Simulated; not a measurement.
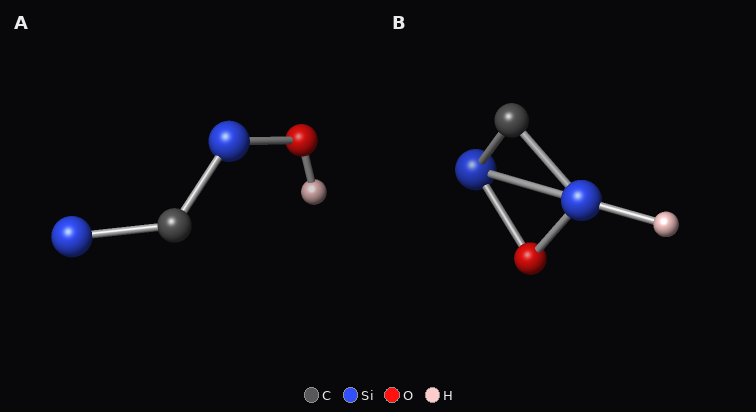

2 stationary structures of one formula. Charge 0, doublet. Geometries: PBE0-D4/def2-TZVP. Electronic energies: UHF-CCSD(T) (frozen core)/def2-TZVPP, without zero-point energy. No frequency run is at hand to confirm each as a minimum.

**Rank them by energy, lowest first.**

A is lowest (C1); B lies 0.340 eV above it (C1).

Give E(B) − E(A) in eV at these levels too: B3LYP-D4/def2-TZVPP; PBE0-D4/def2-TZVPP; ωB97M-V/def2-TZVPP; PBE-D4/def2-TZVPP; r2SCAN-D4/def2-TZVPP; UHF-CCSD(T) (frozen core)/def2-TZVPP; PBE0-D4/def2-TZVP.

```csv
level,E(B) − E(A) (eV)
B3LYP-D4/def2-TZVPP,+0.416
PBE0-D4/def2-TZVPP,+0.293
ωB97M-V/def2-TZVPP,+0.280
PBE-D4/def2-TZVPP,+0.343
r2SCAN-D4/def2-TZVPP,+0.247
UHF-CCSD(T) (frozen core)/def2-TZVPP,+0.340
PBE0-D4/def2-TZVP,+0.254
```

The determinant isn't a pure spin state (⟨S²⟩ up to 0.89).

Cost: 14 timed runs behind this (inputs of 5 atoms) needed 1.9 to 71 s of wall time each (median 4.2 s), on 2 threads of Intel Xeon 6975P-C. The hosts were shared with other jobs. The program was a development build.
